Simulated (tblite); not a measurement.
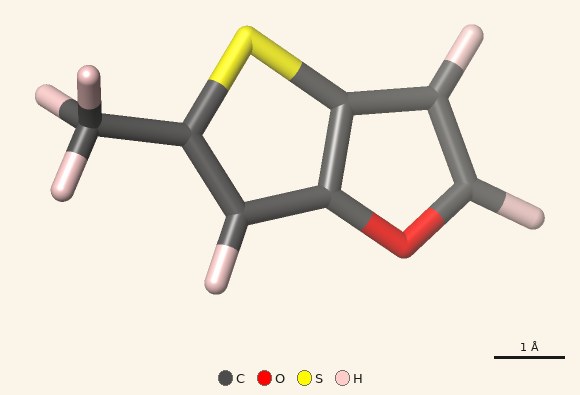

Starting structure of C7H6OS. The picture is a stick view, seen at a tilt.

All numbers below come from tblite 0.8.0, GFN2-xTB geometry optimisation, gas phase.

```xyz
15

C     2.8560   -0.1427    0.3209
C     1.3570   -0.0661    0.1781
C     0.6328    0.0755   -0.9696
C    -0.7456    0.1027   -0.6536
O    -1.8816    0.2141   -1.3823
C    -2.9029    0.1578   -0.4911
C    -2.4568    0.0091    0.7994
C    -1.0413   -0.0274    0.6732
S     0.3960   -0.1887    1.6194
H     3.3280   -0.0558   -0.6520
H     3.2154    0.6736    0.9500
H     3.1491   -1.0964    0.7669
H     1.0277    0.1704   -1.9596
H    -3.8819    0.2400   -0.9240
H    -3.0563   -0.0579    1.7024
```

### Where does the relaxation end?

The energy falls by 0.044 eV in 19 geometry steps. The largest move after the best rigid fit is that of H13, 0.037 Å. Largest moves by element: H 0.037 Å, S 0.016 Å, C 0.014 Å, O 0.005 Å. Near-neighbour distances that change, for instance: C4–C8 1.366 → 1.389 Å, C1–C2 1.508 → 1.486 Å, C2–S9 1.737 → 1.756 Å, C7–H15 1.086 → 1.070 Å. Among the angles between lasting bonds that change: C2–C3–H13 126.3° → 124.1°, C7–C6–H14 133.1° → 131.0°.

The structure at the end:

```xyz
15

C     2.8482   -0.1398    0.3101
C     1.3693   -0.0696    0.1798
C     0.6347    0.0773   -0.9559
C    -0.7474    0.0990   -0.6662
O    -1.8785    0.2158   -1.3851
C    -2.8971    0.1605   -0.4927
C    -2.4588    0.0106    0.7892
C    -1.0500   -0.0308    0.6836
S     0.3835   -0.1838    1.6286
H     3.3141   -0.0550   -0.6681
H     3.2157    0.6640    0.9472
H     3.1481   -1.0841    0.7634
H     1.0576    0.1642   -1.9392
H    -3.8888    0.2393   -0.8915
H    -3.0550   -0.0595    1.6749
```

Run time: the GFN2-xTB geometry optimisation behind this (15 atoms in its input) needed 0.2 s of wall time on one thread of Arm Neoverse N1, with a peak memory of 0.18 GiB. The host was shared with other jobs.
